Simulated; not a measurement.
## Nudged elastic band, with input and output: C$_{2}$H$_{7}$B

The run: nudged elastic band of C$_{2}$H$_{7}$B. Method and program: RHF/6-31G*.

It belongs to a series of runs on one base structure; here: band between the two ends. Figures and captions count atoms from 1; the log counts them from 0 in places.

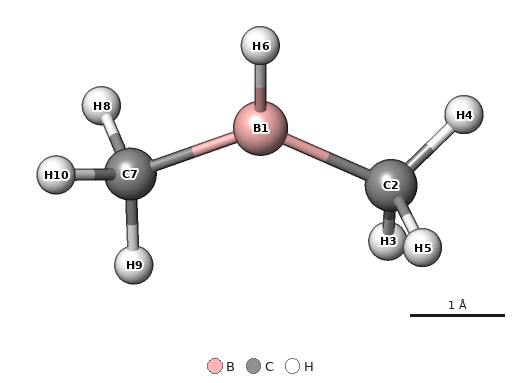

**Figure 1.** The starting structure (ball-and-stick view, seen at a tilt; atoms are numbered from 1 in the order of the input). Bond lengths as drawn: B–C 1.58 Å, B–H 1.20 Å and C–H 1.09 Å.

Summary

- outcome: converged
- highest image above the start: 5.027 eV
- highest image above the end: 1.901 eV
- hardware: 1 thread of Intel Xeon (Granite Rapids), 192 GiB of memory available, shared host
- wall time: 88 s
- peak memory: 0.12 GiB

Notes

Whether the highest image is a saddle point, and of what order, was not checked.

Input
```yaml
crystal:
  periodic: [false, false, false]
  atoms:
    - { symbol: B, position_ang: [0.347905, -0.101663, -0.057498] }
    - { symbol: C, position_ang: [0.691612, 0.048313, 1.477363] }
    - { symbol: H, position_ang: [-0.167364, -0.022427, 2.138263] }
    - { symbol: H, position_ang: [1.451437, -0.654933, 1.808381] }
    - { symbol: H, position_ang: [1.125036, 1.041696, 1.619865] }
    - { symbol: H, position_ang: [1.246113, -0.317284, -0.819511] }
    - { symbol: C, position_ang: [-1.116439, 0.013237, -0.639811] }
    - { symbol: H, position_ang: [-1.475188, -1.005479, -0.814936] }
    - { symbol: H, position_ang: [-1.828076, 0.488942, 0.029044] }
    - { symbol: H, position_ang: [-1.151137, 0.5096, -1.606561] }
basis:
  gaussian: { orbitals: "6-31G*" }
hamiltonian:
  xc: hf
neb:
  order_check: false
  images: 7
  f_tol: 0.03
  max_iterations: 60
  final_atoms:
    - { symbol: B, position_ang: [-0.30631346, 0.90297437, -1.72089595] }
    - { symbol: C, position_ang: [1.39062586, -0.25679468, 1.90837479] }
    - { symbol: H, position_ang: [0.3931423, -0.59011396, 2.17175759] }
    - { symbol: H, position_ang: [2.05868782, -0.42615255, 2.74482261] }
    - { symbol: H, position_ang: [1.37136198, 0.80030137, 1.67005266] }
    - { symbol: H, position_ang: [1.74266132, -0.81217262, 1.04695018] }
    - { symbol: C, position_ang: [-1.63697803, 0.22106301, -1.25792804] }
    - { symbol: H, position_ang: [-1.46612492, -0.82860144, -1.0168039] }
    - { symbol: H, position_ang: [-2.0306672, 0.71550454, -0.36939398] }
    - { symbol: H, position_ang: [-2.39249667, 0.27399395, -2.04233696] }
  initial_path:
    images:
      - { positions_ang: [[0.347905, -0.101663, -0.057498], [0.691612, 0.048313, 1.477363], [-0.167364, -0.022427, 2.138263], [1.451437, -0.654933, 1.808381], [1.125036, 1.041696, 1.619865], [1.246113, -0.317284, -0.819511], [-1.116439, 0.013237, -0.639811], [-1.475188, -1.005479, -0.814936], [-1.828076, 0.488942, 0.029044], [-1.151137, 0.5096, -1.606561]] }
      - { positions_ang: [[0.2611062, -0.07277218, -0.04299657], [0.78284073, 0.03552676, 1.47259158], [-0.10885389, -0.10614547, 2.05722687], [1.55009381, -0.6664891, 1.80785925], [1.15731598, 1.03397103, 1.68120525], [1.28195019, -0.22281087, -0.62346203], [-1.18288271, 0.00916359, -0.68084107], [-1.58445352, -0.99381267, -0.76359407], [-1.87495259, 0.57800192, -0.09570769], [-1.15826521, 0.405369, -1.67768252]] }
      - { positions_ang: [[0.17430739, -0.04388137, -0.02849514], [0.87406946, 0.02274052, 1.46782016], [-0.05034377, -0.18986393, 1.97619074], [1.64875062, -0.67804521, 1.80733749], [1.18959596, 1.02624606, 1.7425455], [1.31778738, -0.12833775, -0.42741306], [-1.24932641, 0.00509018, -0.72187114], [-1.69371903, -0.98214634, -0.71225214], [-1.92182918, 0.66706183, -0.22045938], [-1.16539342, 0.30113801, -1.74880403]] }
      - { positions_ang: [[0.08750859, -0.01499055, -0.01399371], [0.96529819, 0.00995427, 1.46304875], [0.00816634, -0.2735824, 1.89515461], [1.74740744, -0.68960131, 1.80681574], [1.22187594, 1.01852109, 1.80388576], [1.35362458, -0.03386462, -0.2313641], [-1.31577012, 0.00101677, -0.76290121], [-1.80298455, -0.97048001, -0.66091021], [-1.96870578, 0.75612175, -0.34521108], [-1.17252163, 0.19690701, -1.81992555]] }
      - { positions_ang: [[0.00070979, 0.01390027, 0.00050772], [1.05652691, -0.00283197, 1.45827733], [0.06667646, -0.35730087, 1.81411848], [1.84606425, -0.70115741, 1.80629398], [1.25415592, 1.01079611, 1.86522601], [1.38946177, 0.0606085, -0.03531513], [-1.38221383, -0.00305663, -0.80393128], [-1.91225006, -0.95881368, -0.60956827], [-2.01558237, 0.84518167, -0.46996277], [-1.17964984, 0.09267601, -1.89104706]] }
      - { positions_ang: [[-0.07604603, 0.23616879, -0.4298432], [1.14005165, -0.06632265, 1.57080169], [0.14829292, -0.41550414, 1.90352826], [1.89922014, -0.6324062, 2.04092614], [1.28345744, 0.95817243, 1.81643267], [1.47776166, -0.15758678, 0.2352512], [-1.44590488, 0.05297328, -0.91743047], [-1.80071878, -0.92626062, -0.71137718], [-2.01935357, 0.81276239, -0.44482057], [-1.48286155, 0.1380055, -1.92886954]] }
      - { positions_ang: [[-0.15280184, 0.45843732, -0.86019412], [1.22357639, -0.12981332, 1.68332606], [0.22990938, -0.47370741, 1.99293804], [1.95237603, -0.56365498, 2.2755583], [1.31275895, 0.90554874, 1.76763934], [1.56606154, -0.37578206, 0.50581753], [-1.50959593, 0.10900319, -1.03092966], [-1.68918749, -0.89370756, -0.81318609], [-2.02312478, 0.7803431, -0.41967837], [-1.78607325, 0.18333498, -1.96669201]] }
      - { positions_ang: [[-0.22955765, 0.68070585, -1.29054503], [1.30710112, -0.193304, 1.79585042], [0.31152584, -0.53191069, 2.08234781], [2.00553193, -0.49490376, 2.51019045], [1.34206046, 0.85292506, 1.718846], [1.65436143, -0.59397734, 0.77638385], [-1.57328698, 0.1650331, -1.14442885], [-1.57765621, -0.8611545, -0.91499499], [-2.02689599, 0.74792382, -0.39453618], [-2.08928496, 0.22866446, -2.00451449]] }
      - { positions_ang: [[-0.30631346, 0.90297437, -1.72089595], [1.39062586, -0.25679468, 1.90837479], [0.3931423, -0.59011396, 2.17175759], [2.05868782, -0.42615255, 2.74482261], [1.37136198, 0.80030137, 1.67005266], [1.74266132, -0.81217262, 1.04695018], [-1.63697803, 0.22106301, -1.25792804], [-1.46612492, -0.82860144, -1.0168039], [-2.0306672, 0.71550454, -0.36939398], [-2.39249667, 0.27399395, -2.04233696]] }
```

Command:
```bash
dft run input.yaml --threads 1 --pin off --max-ram 2048MiB --backend cpu --events-out ev --progress --plain --runs-dir out
```

Log
```
Engine: dft, x86_64-unknown-linux-gnu
Functional definition: HF
  exchange = exact_x
  correlation = 0
732 factors; integrals over basis functions are off by at most 4.0e-4 eV
mean field evaluation 1: about -2841.4270 eV, gradient 2.6e1 eV
mean field evaluation 2: about -2841.4240 eV, gradient 2.6e1 eV
mean field evaluation 4: about -2843.3684 eV, gradient 2.3e0 eV
mean field evaluation 8: about -2843.3893 eV, gradient 1.7e-5 eV
mean field -2843.38934018 eV, -104.4926309330 hartree, gradient 1.9e-5 eV, S^2 0.000000; 0 other end points of the search recorded, 0 dependent functions left out
the calculation of the forces begins
reference -2843.38934018 eV, -104.4926309330 hartree; 12, 12 occupied and 47, 47 virtual orbitals, 732 factors
725 factors; integrals over basis functions are off by at most 4.2e-4 eV
mean field evaluation 16: about -2840.2636 eV, gradient 7.8e-2 eV
mean field -2840.26364562 eV, -104.3777637765 hartree, gradient 3.5e-5 eV, S^2 0.000000; 0 other end points of the search recorded, 0 dependent functions left out
[... from here on the field's lines of each further geometry are left out, up to the last ...]
NEB iter   1: max|band force component| = 7.377e0 eV/Å  barrier→ = 6.7015 eV  barrier← = 3.5758 eV  Δτ_max = 0.1976 Å  (264 SCF iters)
NEB iter   2: max|band force component| = 3.261e0 eV/Å  barrier→ = 5.0830 eV  barrier← = 1.9573 eV  Δτ_max = 0.1970 Å  (201 SCF iters)
NEB iter   3: max|band force component| = 2.128e0 eV/Å  barrier→ = 5.0051 eV  barrier← = 1.8794 eV  Δτ_max = 0.1940 Å  (197 SCF iters)
NEB iter   4: max|band force component| = 1.534e0 eV/Å  barrier→ = 5.5598 eV  barrier← = 2.4341 eV  Δτ_max = 0.1944 Å  (187 SCF iters)
NEB iter   5: max|band force component| = 1.469e1 eV/Å  barrier→ = 5.5087 eV  barrier← = 2.3830 eV  Δτ_max = 0.1000 Å  (188 SCF iters)
NEB iter   6: max|band force component| = 5.234e0 eV/Å  barrier→ = 5.1564 eV  barrier← = 2.0307 eV  Δτ_max = 0.2000 Å  (177 SCF iters)
NEB iter   7: max|band force component| = 1.752e0 eV/Å  barrier→ = 5.0253 eV  barrier← = 1.8996 eV  Δτ_max = 0.1759 Å  (177 SCF iters)
NEB iter   8: max|band force component| = 1.056e0 eV/Å  barrier→ = 4.5543 eV  barrier← = 1.4286 eV  Δτ_max = 0.2000 Å  (177 SCF iters)
NEB iter   9: max|band force component| = 5.035e0 eV/Å  barrier→ = 4.7761 eV  barrier← = 1.6504 eV  Δτ_max = 0.0990 Å  (177 SCF iters)
NEB iter  10: max|band force component| = 2.838e0 eV/Å  barrier→ = 4.8428 eV  barrier← = 1.7171 eV  Δτ_max = 0.0997 Å  (165 SCF iters)
NEB iter  11: max|band force component| = 2.012e0 eV/Å  barrier→ = 5.0352 eV  barrier← = 1.9095 eV  CI = image 3  Δτ_max = 0.1925 Å  (164 SCF iters)
NEB iter  12: max|band force component| = 7.120e-1 eV/Å  barrier→ = 5.2229 eV  barrier← = 2.0972 eV  CI = image 3  Δτ_max = 0.1564 Å  (177 SCF iters)
NEB iter  13: max|band force component| = 6.646e-1 eV/Å  barrier→ = 5.1597 eV  barrier← = 2.0340 eV  CI = image 3  Δτ_max = 0.1333 Å  (160 SCF iters)
NEB iter  14: max|band force component| = 2.667e-1 eV/Å  barrier→ = 5.1269 eV  barrier← = 2.0012 eV  CI = image 3  Δτ_max = 0.1035 Å  (163 SCF iters)
NEB iter  15: max|band force component| = 1.571e-1 eV/Å  barrier→ = 5.1178 eV  barrier← = 1.9921 eV  CI = image 3  Δτ_max = 0.1998 Å  (158 SCF iters)
NEB iter  16: max|band force component| = 4.351e-1 eV/Å  barrier→ = 5.0869 eV  barrier← = 1.9612 eV  CI = image 3  Δτ_max = 0.1002 Å  (178 SCF iters)
NEB iter  17: max|band force component| = 2.662e-1 eV/Å  barrier→ = 5.0692 eV  barrier← = 1.9435 eV  CI = image 3  Δτ_max = 0.1003 Å  (156 SCF iters)
NEB iter  18: max|band force component| = 3.050e-1 eV/Å  barrier→ = 5.0524 eV  barrier← = 1.9267 eV  CI = image 3  Δτ_max = 0.0501 Å  (157 SCF iters)
NEB iter  19: max|band force component| = 1.771e-1 eV/Å  barrier→ = 5.0447 eV  barrier← = 1.9190 eV  CI = image 3  Δτ_max = 0.0501 Å  (156 SCF iters)
NEB iter  20: max|band force component| = 1.562e-1 eV/Å  barrier→ = 5.0378 eV  barrier← = 1.9121 eV  CI = image 3  Δτ_max = 0.0501 Å  (157 SCF iters)
NEB iter  21: max|band force component| = 1.226e-1 eV/Å  barrier→ = 5.0321 eV  barrier← = 1.9065 eV  CI = image 3  Δτ_max = 0.0502 Å  (157 SCF iters)
NEB iter  22: max|band force component| = 1.381e-1 eV/Å  barrier→ = 5.0283 eV  barrier← = 1.9026 eV  CI = image 3  Δτ_max = 0.0251 Å  (157 SCF iters)
NEB iter  23: max|band force component| = 1.026e-1 eV/Å  barrier→ = 5.0271 eV  barrier← = 1.9014 eV  CI = image 3  Δτ_max = 0.0251 Å  (159 SCF iters)
NEB iter  24: max|band force component| = 1.267e-1 eV/Å  barrier→ = 5.0266 eV  barrier← = 1.9009 eV  CI = image 3  Δτ_max = 0.0125 Å  (159 SCF iters)
NEB iter  25: max|band force component| = 9.162e-2 eV/Å  barrier→ = 5.0266 eV  barrier← = 1.9009 eV  CI = image 3  Δτ_max = 0.0063 Å  (158 SCF iters)
the calculation of the forces begins
reference -2840.27030278 eV, -104.3780084227 hartree; 12, 12 occupied and 47, 47 virtual orbitals, 725 factors
732 factors; integrals over basis functions are off by at most 3.9e-4 eV
mean field -2838.36279793 eV, -104.3079089125 hartree, gradient 2.4e-5 eV, S^2 0.000000; 1 other end points of the search recorded, 0 dependent functions left out
the calculation of the forces begins
reference -2838.36279793 eV, -104.3079089125 hartree; 12, 12 occupied and 47, 47 virtual orbitals, 732 factors
NEB iter  26: max|band force component| = 2.452e-2 eV/Å  barrier→ = 5.0265 eV  barrier← = 1.9008 eV  CI = image 3  Δτ_max = 0.0000 Å  (352 SCF iters)
```

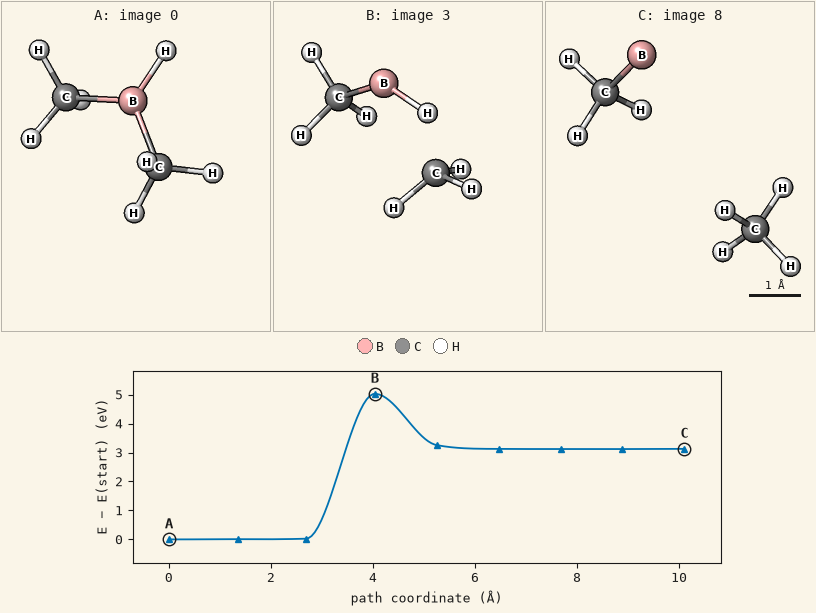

**Figure 2.** Images of the last band (counted from 0; ball-and-stick, seen at a tilt) above the energy along the path; the line is a cubic interpolation that uses the forces. The highest image is number 3, 5.027 eV above the start and 1.901 eV above the end (the climbing image); the end lies 3.126 eV above the start. The path is 10.10 Å long. The band converged in 26 iterations.

```
Total energy: -2838.36279793 eV, -104.3079089125 hartree
Atom 0 at     0.370067     0.422536    -0.646358 Å, force    -0.004685     0.001915     0.001666 eV/Å
Atom 1 at     0.752336     0.073707     1.343375 Å, force    -0.003382     0.002177     0.007927 eV/Å
Atom 2 at    -0.118829     0.544294     1.779575 Å, force     0.000864    -0.001066    -0.001461 eV/Å
Atom 3 at     0.673699    -1.005635     1.355179 Å, force     0.000992    -0.001009    -0.002967 eV/Å
Atom 4 at     1.641202     0.380212     1.884149 Å, force    -0.000636    -0.000672    -0.003074 eV/Å
Atom 5 at     1.283460     0.618219     0.193473 Å, force     0.005043     0.001296    -0.000335 eV/Å
Atom 6 at    -1.086838    -0.165555    -0.690229 Å, force     0.006192    -0.004989    -0.001560 eV/Å
Atom 7 at    -1.184093    -1.143929    -0.224065 Å, force    -0.002959     0.000191     0.000639 eV/Å
Atom 8 at    -1.753398     0.510274    -0.152254 Å, force     0.001155     0.002486    -0.001123 eV/Å
Atom 9 at    -1.453706    -0.234121    -1.708244 Å, force    -0.002584    -0.000329     0.000287 eV/Å
Dipole moment:    -0.172329    -0.153432     0.347705 e Å
this run last wrote the band of iteration 26 to [file]
```

The last band as extended XYZ (Å, eV, eV/Å)
```
10
Properties=species:S:1:pos:R:3:forces:R:3 image=0 energy=-2843.38934
B     0.3479   -0.1017   -0.0575   -0.0075   0.0009   0.0011
C     0.6916    0.0483    1.4774   -0.0053  -0.0039  -0.0001
H    -0.1674   -0.0224    2.1383    0.0004   0.0004   0.0010
H     1.4514   -0.6549    1.8084    0.0024  -0.0013   0.0004
H     1.1250    1.0417    1.6199    0.0015   0.0047  -0.0006
H     1.2461   -0.3173   -0.8195    0.0032  -0.0009  -0.0032
C    -1.1164    0.0132   -0.6398   -0.0035  -0.0092  -0.0156
H    -1.4752   -1.0055   -0.8149    0.0062   0.0197   0.0034
H    -1.8281    0.4889    0.0290    0.0033  -0.0025  -0.0048
H    -1.1511    0.5096   -1.6066   -0.0007  -0.0078   0.0184
10
Properties=species:S:1:pos:R:3:forces:R:3 image=1 energy=-2843.38163
B     0.3635    0.0609   -0.0797   -0.0007   0.0014   0.0008
C     0.6774   -0.0453    1.4668   -0.0001   0.0009  -0.0029
H    -0.1777   -0.2914    2.0895    0.0034  -0.0045   0.0007
H     1.4615   -0.7789    1.6514   -0.0112  -0.0007   0.0017
H     1.0837    0.9054    1.8152    0.0054  -0.0021   0.0008
H     1.2827    0.2667   -0.8185    0.0028   0.0077  -0.0019
C    -1.1043   -0.0339   -0.6590   -0.0013   0.0052  -0.0010
H    -1.6770   -0.8369   -0.1994    0.0014  -0.0006   0.0069
H    -1.6259    0.8896   -0.3944   -0.0001   0.0001  -0.0037
H    -1.1600   -0.1363   -1.7373    0.0004  -0.0073  -0.0012
10
Properties=species:S:1:pos:R:3:forces:R:3 image=2 energy=-2843.36397
B     0.3695    0.2411   -0.0795   -0.0251  -0.0077   0.0176
C     0.6732    0.0348    1.4591   -0.0027   0.0112   0.0236
H    -0.1630    0.3431    2.0837   -0.0003  -0.0227   0.0253
H     0.7993   -1.0354    1.6362    0.0143  -0.0151   0.0140
H     1.5726    0.5266    1.8140   -0.0053   0.0098  -0.0086
H     1.2262    0.6693   -0.7940   -0.0042   0.0048  -0.0595
C    -1.0559   -0.1319   -0.6617    0.0184   0.0011   0.0048
H    -1.3824   -1.1071   -0.3026   -0.0179   0.0061  -0.0026
H    -1.7871    0.5816   -0.2769   -0.0018   0.0108  -0.0119
H    -1.1285   -0.1221   -1.7437    0.0245   0.0017  -0.0026
10
Properties=species:S:1:pos:R:3:forces:R:3 image=3 energy=-2838.36280
B     0.3701    0.4225   -0.6464   -0.0047   0.0019   0.0017
C     0.7523    0.0737    1.3434   -0.0034   0.0022   0.0079
H    -0.1188    0.5443    1.7796    0.0009  -0.0011  -0.0015
H     0.6737   -1.0056    1.3552    0.0010  -0.0010  -0.0030
H     1.6412    0.3802    1.8841   -0.0006  -0.0007  -0.0031
H     1.2835    0.6182    0.1935    0.0050   0.0013  -0.0003
C    -1.0868   -0.1656   -0.6902    0.0062  -0.0050  -0.0016
H    -1.1841   -1.1439   -0.2241   -0.0030   0.0002   0.0006
H    -1.7534    0.5103   -0.1523    0.0012   0.0025  -0.0011
H    -1.4537   -0.2341   -1.7082   -0.0026  -0.0003   0.0003
10
Properties=species:S:1:pos:R:3:forces:R:3 image=4 energy=-2840.13370
B     0.1419    0.4492   -1.4141   -0.0738   0.0090  -0.2336
C     0.9636    0.1194    1.5701    0.0696   0.0160   0.0618
H     0.0277    0.5906    1.8488    0.0473   0.0141   0.0220
H     0.8107   -0.9490    1.4649    0.0461   0.0168   0.0320
H     1.7073    0.3076    2.3314    0.0239  -0.0223   0.1360
H     1.3222    0.5314    0.6328    0.0086  -0.0262   0.1342
C    -1.2072   -0.1551   -0.9020   -0.0376   0.0035  -0.0668
H    -1.0800   -1.0942   -0.3666    0.0327   0.0145  -0.0414
H    -1.7360    0.5414   -0.2521    0.0043   0.0096  -0.0264
H    -1.8264   -0.3412   -1.7786   -0.1212  -0.0349  -0.0177
10
Properties=species:S:1:pos:R:3:forces:R:3 image=5 energy=-2840.26533
B    -0.1370    0.4933   -1.7942   -0.0029   0.0006  -0.0044
C     1.2126    0.0544    1.8465    0.0024  -0.0004   0.0017
H     0.2142    0.4088    2.0771    0.0055   0.0027   0.0059
H     1.1980   -1.0246    1.7441    0.0035  -0.0016   0.0034
H     1.8858    0.3304    2.6492    0.0014   0.0004   0.0039
H     1.5534    0.5015    0.9201    0.0015  -0.0005   0.0039
C    -1.4579   -0.0848   -1.1895   -0.0033  -0.0003  -0.0039
H    -1.2610   -1.0173   -0.6600   -0.0018   0.0000  -0.0039
H    -1.8965    0.6215   -0.4841   -0.0025  -0.0002  -0.0035
H    -2.1877   -0.2832   -1.9745   -0.0037  -0.0007  -0.0032
10
Properties=species:S:1:pos:R:3:forces:R:3 image=6 energy=-2840.27014
B    -0.2148    0.4517   -1.7903   -0.0007   0.0007  -0.0003
C     1.3902   -0.0617    1.9499    0.0005  -0.0007   0.0001
H     0.3239   -0.1477    2.1276    0.0026   0.0006   0.0034
H     1.8605   -1.0246    2.1117    0.0010  -0.0003   0.0009
H     1.8107    0.6649    2.6351    0.0003   0.0004   0.0003
H     1.5657    0.2594    0.9300    0.0006  -0.0004   0.0001
C    -1.6410    0.0405   -1.2994    0.0019  -0.0030   0.0010
H    -1.6223   -0.9612   -0.8688   -0.0024   0.0011  -0.0019
H    -1.9962    0.7333   -0.5361   -0.0038   0.0000  -0.0025
H    -2.3526    0.0454   -2.1252    0.0001   0.0016  -0.0010
10
Properties=species:S:1:pos:R:3:forces:R:3 image=7 energy=-2840.27030
B    -0.2210    0.4048   -1.7638    0.0007  -0.0032  -0.0001
C     1.4463   -0.1779    1.9653    0.0005   0.0003   0.0006
H     0.5163   -0.6952    2.1735    0.0011  -0.0010   0.0006
H     2.2558   -0.6697    2.4917    0.0015  -0.0012  -0.0013
H     1.3704    0.8498    2.3009   -0.0001   0.0003   0.0038
H     1.6435   -0.1953    0.9001   -0.0007   0.0034  -0.0007
C    -1.6998    0.1657   -1.3167   -0.0006   0.0003  -0.0006
H    -1.8222   -0.8468   -0.9309   -0.0026  -0.0003  -0.0003
H    -1.9812    0.8668   -0.5305    0.0001   0.0006  -0.0010
H    -2.3841    0.2978   -2.1551    0.0001   0.0008  -0.0010
10
Properties=species:S:1:pos:R:3:forces:R:3 image=8 energy=-2840.26365
B    -0.3063    0.9030   -1.7209   -0.0273  -0.0137   0.0088
C     1.3906   -0.2568    1.9084    0.0033   0.0012  -0.0020
H     0.3931   -0.5901    2.1718    0.0000   0.0070   0.0048
H     2.0587   -0.4262    2.7448   -0.0052  -0.0007  -0.0071
H     1.3714    0.8003    1.6701   -0.0041  -0.0102   0.0006
H     1.7427   -0.8122    1.0470    0.0063   0.0024   0.0029
C    -1.6370    0.2211   -1.2579    0.0239   0.0095  -0.0064
H    -1.4661   -0.8286   -1.0168   -0.0009   0.0044  -0.0025
H    -2.0307    0.7155   -0.3694   -0.0012  -0.0004  -0.0008
H    -2.3925    0.2740   -2.0423    0.0053   0.0006   0.0017
```
